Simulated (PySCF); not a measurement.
**C₁₂H₂₂N₂Si (Si(vinyl)2(pyrrolidide)2): density, localisation and related maps**

```xyz
37

Si    0.7960    0.0188    0.5797
C     0.8015   -0.0212    2.4532
C     0.5410    1.0700    3.1829
H     1.0673   -0.9457    2.9837
H     0.2798    2.0199    2.7006
H     0.5772    1.0723    4.2785
C     2.5541    0.0808   -0.0665
C     3.1565   -0.9935   -0.5900
H     3.1362    1.0088    0.0174
H     2.6230   -1.9469   -0.6885
H     4.1961   -0.9784   -0.9382
N    -0.0081    1.4387   -0.0036
C     0.5699    2.4913   -0.8307
C    -0.6405    3.2268   -1.4019
C    -1.6802    3.0684   -0.2982
C    -1.4417    1.6375    0.1731
H     1.2172    2.0851   -1.6262
H     1.1959    3.1877   -0.2368
H    -0.9890    2.7245   -2.3196
H    -0.4217    4.2742   -1.6568
H    -1.4702    3.7756    0.5217
H    -2.7132    3.2429   -0.6335
H    -1.7512    1.4858    1.2217
H    -2.0337    0.9251   -0.4373
N    -0.0127   -1.4146    0.0374
C    -0.4839   -2.5223    0.8594
C    -1.4128   -3.3043   -0.0666
C    -0.7816   -3.0808   -1.4360
C    -0.3609   -1.6162   -1.3643
H    -1.0057   -2.1722    1.7660
H     0.3491   -3.1703    1.2005
H    -2.4225   -2.8613   -0.0450
H    -1.5053   -4.3640    0.2137
H     0.1083   -3.7226   -1.5500
H    -1.4581   -3.2944   -2.2767
H     0.4865   -1.3909   -2.0348
H    -1.1968   -0.9581   -1.6778
```

Geometry: PBE0-D3(BJ)/def2-SVP.

Theory: PySCF, PBE0/pcSseg-1, SCF density, gas phase, non-relativistic.

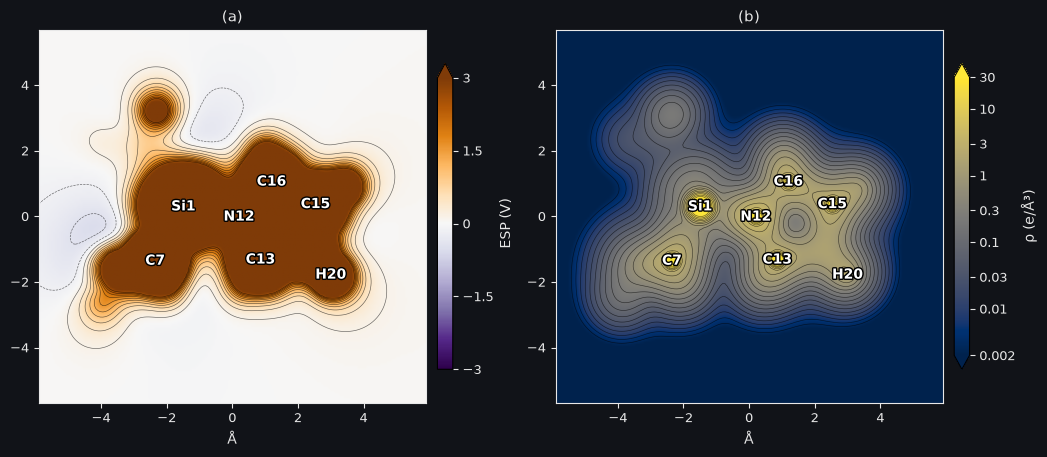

Figure 1. (a) electrostatic potential; (b) electron density on the plane of atoms Si1, N12 and C13.

> What do the fields say about this system?

The section cuts through Si, C, N and H sites. C–N (1.46 Å): ρ is about 1.9 e/Å³ halfway. Si–N (1.73 Å): ρ at the midpoint is about 1.1 e/Å³. C–Si (1.87 Å): the density is about 0.96 e/Å³ at the midpoint. C–C (1.53 Å): ρ at the midpoint is about 1.7 e/Å³. In this plane, outside the dense part of the molecule, the potential is most negative (−0.5 V) near C8, which lies off the plane.

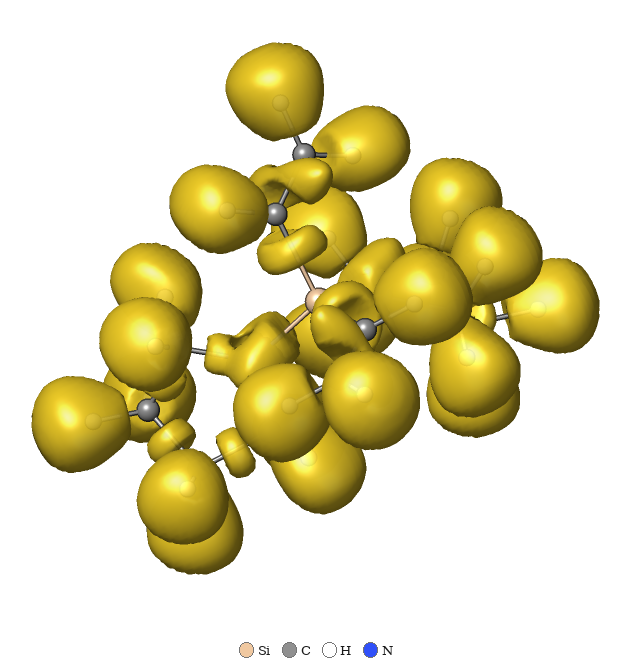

Figure 2. Isosurface of the ELF at 0.75 (yellow), seen at an oblique angle. Core shells and regions of very low density are left out.

> Where are the electrons localised?

At this value the surface marks out eight regions between bonded C–C atoms (shared pairs), two regions between bonded C–Si atoms (shared pairs), 22 regions around hydrogen nuclei and two regions on N in which the atom's valence shell and bonds are merged. Along the contacts the grid gives the following. C–C (1.34 Å): the ELF peaks at about 0.95 between the atoms: a multiple bond. C–N (1.46 Å): the ELF peaks at about 0.90 between the atoms; a covalent bond.

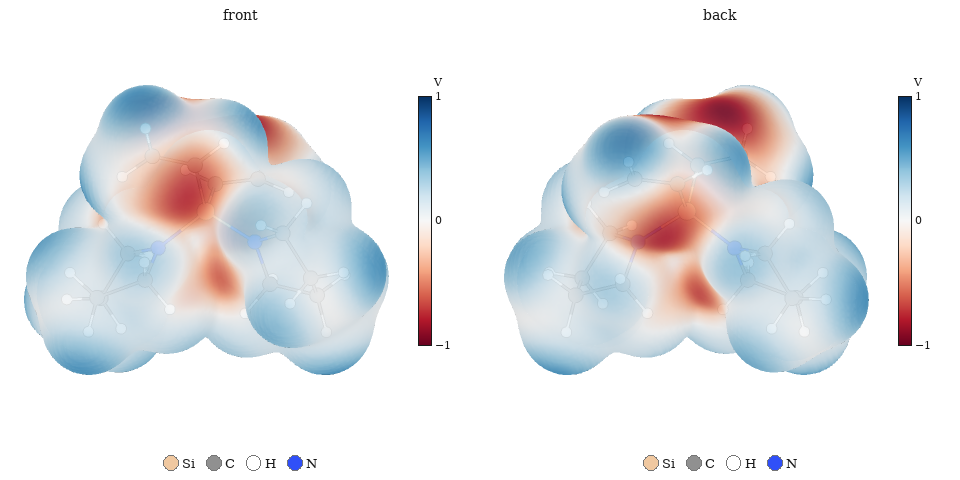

Figure 3. The molecular electrostatic potential painted on the density surface at 0.002 e/bohr³, seen from the front and from behind; red is negative and blue positive.

> Where is the surface potential most negative and most positive?

The most negative region (about −0.9 V, or −21 kcal/mol for a unit charge) lies over the π face of C2, C3, C7 and C8, the most positive (about +0.6 V, or +14 kcal/mol for a unit charge) over the H atoms.

Time and hardware: the PBE0/pcSseg-1 NMR shielding run behind this (37 atoms in its input) needed 89 s on 2 threads of AMD EPYC 9R45, with a peak memory of 3 GiB. The host was shared with other jobs, which can slow a run.
